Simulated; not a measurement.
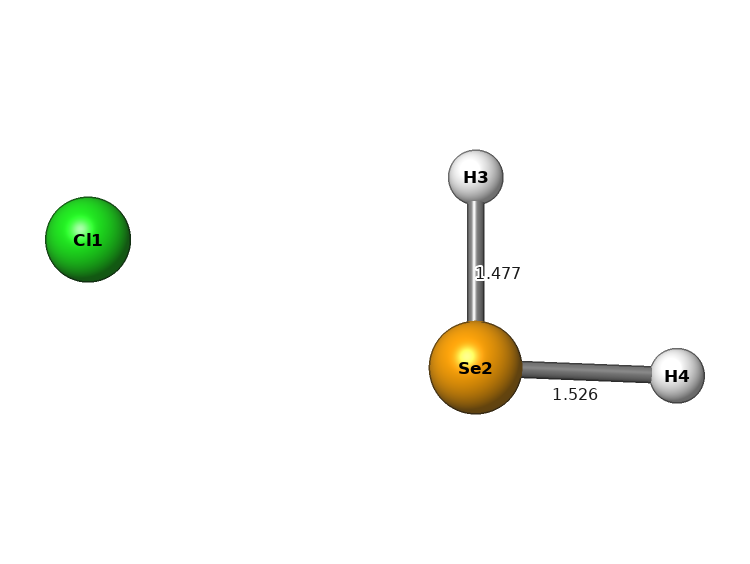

Bond lengths are marked in Å; every bond is drawn as one stick. The species has charge −1 and is a spin singlet. The computed structure is the end point of a PBE-D4/def2-SVPD optimisation. No frequency run is at hand to confirm it as a minimum.

Assign a bond order to each marked bond.

Se2–H3 single; Se2–H4 single. This is one Lewis structure.

Give the structure as SMILES.

[Cl-].[SeH2]

Run time: the run behind this (4 atoms in its input) took 4.3 s on 2 threads of Arm Neoverse V2. The host was shared, so the time is rough. The program was a development build.
